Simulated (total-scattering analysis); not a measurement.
# Liquid CaAl₂O₄: partial g(r) and coordination numbers

The sample is liquid CaAl₂O₄ at 2200 K, 70 atoms in a periodic box. The method: ab initio molecular dynamics, DFT, PBE, plane waves, PAW, Langevin thermostat, no spin, fixed volume, run in the unnamed code. The density is 2.70 g/cm³, the mean pressure 2.6 GPa. All curves are averages over 0.9 ps. That is long enough for bond lengths and angles, too short for slow changes of the network. It starts from the last frame of a classical run.

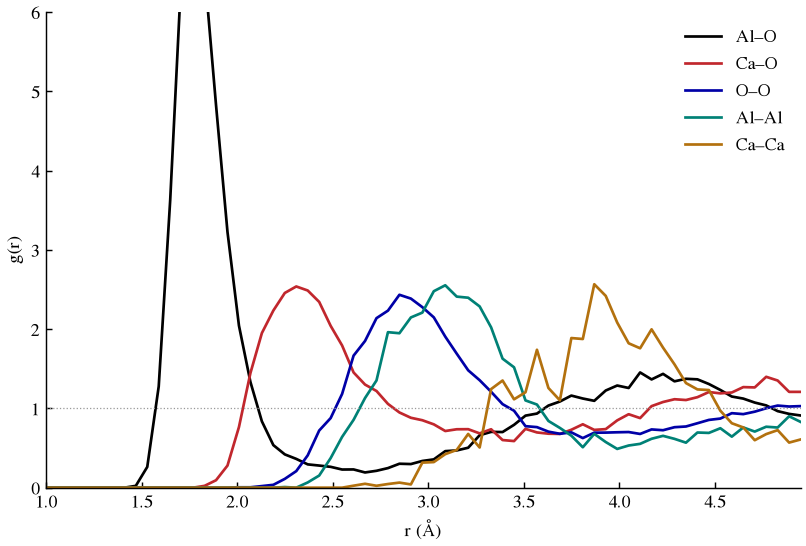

The first peak of Al–O runs out of the frame, up to g = 7.7. Ca–Al is left out.

**How far apart are the nearest Al–O neighbours?** 1.77 Å, where the Al–O curve has its first maximum (its top lies above the frame).

**Up to what distance does the first shell of O around Al reach?** To the first minimum, 2.68 Å.

**Each Al has 4.38 O neighbours in that shell. The sample holds 28.6 % Al and 57.1 % O atoms. How many Al surround each O?** 4.38 × 28.6/57.1 = 2.19, since both counts are of the same pairs.

Values given without a source come from calculations.

Cost of the run (unnamed code, dynamics of 813 steps, PBE, CaAl2O4, 70 atoms, k-mesh 1×1×1, cutoff 420 eV): 90 min of wall time on 4 threads of Arm Neoverse V1, shared host.
